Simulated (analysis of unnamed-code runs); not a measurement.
# Configuration coordinates: Cr_Li in LiF

Cr on a Li site (Cr_Li) in LiF (Fm3̄m), charge +2, in a supercell of 64 atoms. The excited state was held by fixing the occupations (ΔSCF, LDA+U). Points are runs on the straight line between the two relaxed structures, lines harmonic fits. The two panels have one scale, with a break between them.

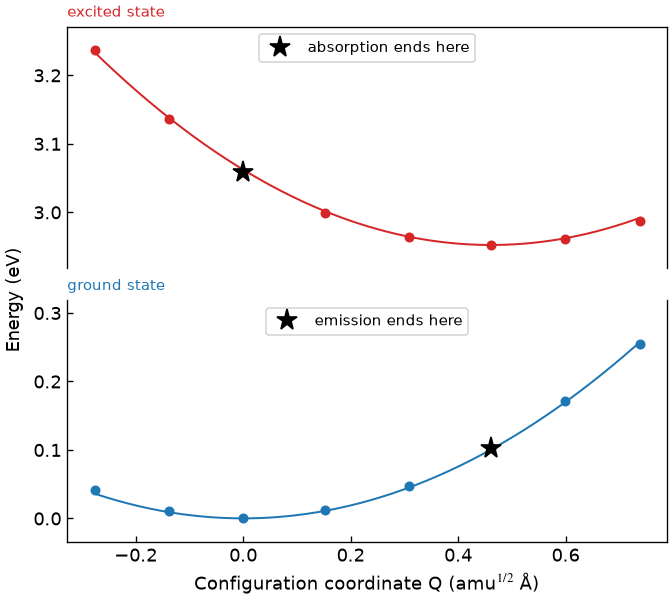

The two minima lie 0.46 amu¹ᐟ² Å apart, and the upper one is 2.95 eV higher. Absorption, straight up from the ground state's minimum, takes 3.06 eV and emission gives back 2.85 eV, so the Stokes shift is 0.21 eV. The zero-phonon line between the minima is at 2.95 eV. The curvatures amount to vibrations of 63 meV below and 66 meV above; with the relaxation energies of 0.10 and 0.11 eV this gives Huang–Rhys factors of 1.6 and 1.6. One effective coordinate stands for all vibrations here.

Values given without a source come from calculations.

Measured cost of this study's runs, whether or not they are used above, all on 4 threads of Arm Neoverse V2, shared host:

| run | level | formula | atoms | charge | k-mesh | cutoff | runs | wall time |
| --- | --- | --- | --- | --- | --- | --- | --- | --- |
| SCF | LDA+U | LiF | 2 | 0 | 12×12×12 | 420 eV | 1 | 0.26 s |
| SCF | LDA+U | LiF | 64 | 0 | 1×1×1 | 420 eV | 1 | 1.6 s |
| relaxation of atoms | LDA+U, spin-polarised | Li31CrF32 | 64 | +2 | 1×1×1 | 420 eV | 1 | 34 s |
| write-host-input (post-processing) | LDA+U | LiF | 2 | 0 | – | – | 2 | 0.38 to 0.47 s each |
| SCF | LDA+U | LiF | 8 | 0 | 2×2×2 | 420 eV | 1 | 0.28 s |
| SCF and fields at the nuclei | LDA+U, spin-polarised | Li31CrF32 | 64 | +2 | 1×1×1 | 420 eV | 1 | 15 s |
| SCF and bands | LDA+U | LiF | 8 | 0 | 2×2×2 | 420 eV | 1 | 1.2 s |
| place-levels (post-processing) | LDA+U | Li31CrF32 | 64 | 0 | – | – | 1 | 0.09 s |
| SCF, from a saved state | LDA+U, spin-polarised | Li31CrF32 | 64 | +2 | 1×1×1 | 420 eV | 18 | 2.3 to 10 s each |
| relaxation of atoms, from a saved state | LDA+U, spin-polarised | Li31CrF32 | 64 | +2 | 1×1×1 | 420 eV | 1 | 19 s |

Each time is that of one step. Some steps read the files of earlier runs, which need not all be listed here.
